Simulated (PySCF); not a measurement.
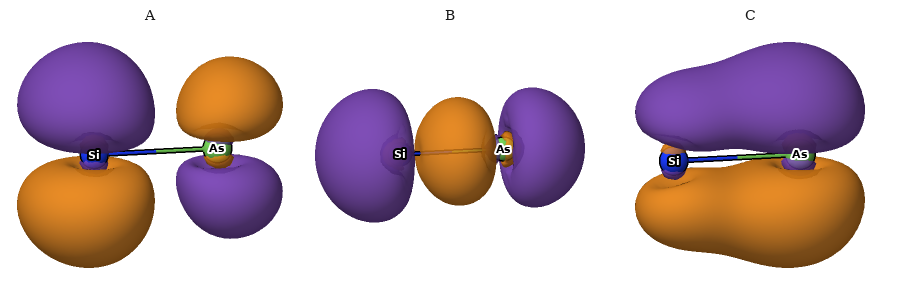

Figure 1: SiAs (charge +1, triplet). Three frontier α-spin orbitals, each drawn at the value that holds 80 % of its norm (orange and purple are the two phases), in no order; of a degenerate pair one member is drawn.

Level of theory: PBE0/pcseg-1, non-relativistic, at a bond length of 2.344 Å in PySCF.

Name the orbitals and rank them from lowest to highest energy.

Orbital C: π, occupied in this spin, −13.80 eV; mainly on As (80 %).
Orbital B: σ, occupied in this spin, −13.45 eV; shared between the atoms (Si 50 %, As 50 %).
Orbital A: π, empty in this spin, −9.13 eV; mainly on Si (75 %).
